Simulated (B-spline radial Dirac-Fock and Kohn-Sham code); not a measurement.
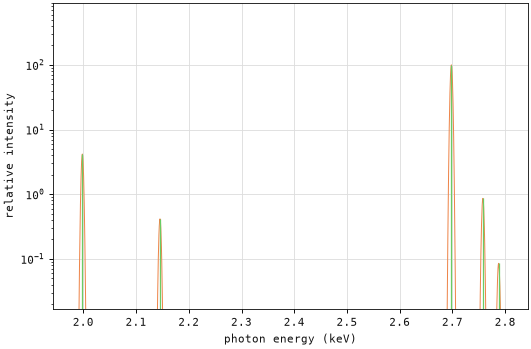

**Figure.** X-ray emission lines that fill an M4 (3d3/2) hole, broadened by a Gaussian of 4.5 eV full width, on a logarithmic intensity axis. It refers to the ion At⁵⁺ ([Xe] 4f14 5d10 6s2), inside a Watson sphere of charge −5 and radius 3 Å that stands in for a crystal. Computed with a radial B-spline solver: independent-particle rates on relativistic LDA orbitals of the hole state (multipoles to L = 3), energies from Dirac–Fock ΔSCF.

The strongest line is M4-N6 (Mβ) at 2.6979 keV with 94.7 % of the photons, then M4-N2 (Mζ2) at 1.9982 keV (4.0 %), M4-O2 at 2.7577 keV (0.82 %), M4-N3 at 2.1454 keV (0.39 %), M4-O3 at 2.7875 keV (0.081 %). The hole has a width of 3.00 eV and a fluorescence yield of 0.0350.
